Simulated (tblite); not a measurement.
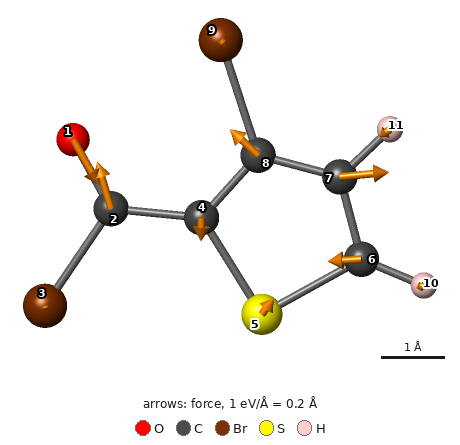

Starting geometry of C5H2Br2OS with the computed forces as orange arrows. The picture is a ball-and-stick view, seen face on.

These are results of tblite, GFN2-xTB geometry optimisation, gas phase, not measurements. 

What follows when this structure is relaxed?

It isn't relaxed: the largest force vector, on O1, is 4.21 eV/Å. The final displacements follow the starting forces only in part (cosine between the two patterns 0.32). Br3 moves most after the best rigid fit: 0.32 Å. By element the largest moves are Br 0.32 Å, H 0.30 Å, C 0.17 Å, S 0.13 Å, O 0.11 Å. Among the contacts that change: Br3–S5 3.475 → 3.147 Å, O1–Br9 2.874 → 3.077 Å, S5–C6 1.838 → 1.706 Å, C2–Br3 1.900 → 1.988 Å. Bond angles that change, for instance: S5–C6–H10 128.1° → 119.6°, S5–C6–C7 104.9° → 113.3°, Br3–C2–C4 119.0° → 111.9°. Over 29 geometry steps the energy falls by 0.775 eV.
